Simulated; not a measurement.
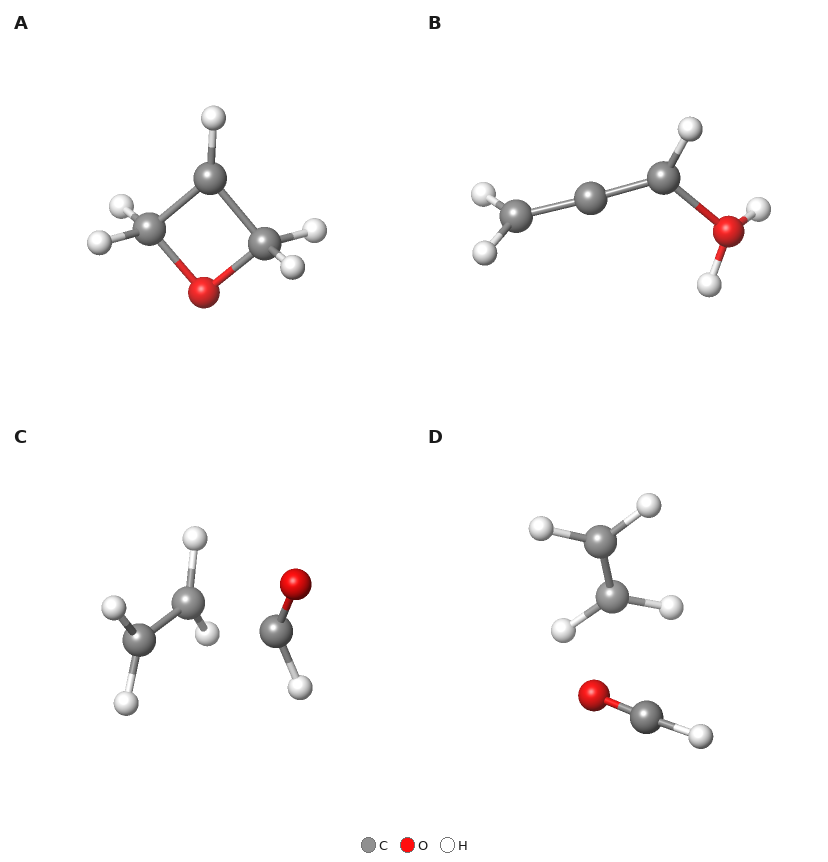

4 stationary structures of one formula. State: charge +1, singlet. Geometries: PBE0-D4/def2-TZVP. Electronic energies: RHF-CCSD(T) (frozen core)/def2-TZVPP, without zero-point energy. No frequency run is at hand to confirm each as a minimum. Each is one conformer, not always the lowest.

### Which structure is the most stable?

C is lowest; B lies 21.4 kJ/mol above it, D lies 54.8 kJ/mol above it, A lies 118.5 kJ/mol above it.

Timing: 4 timed runs behind this (CCSD(T)/def2-TZVPP) took 58 to 78 s of wall time each, on 2 threads of various Arm Neoverse and Intel Xeon processors. Shared hosts; development build.
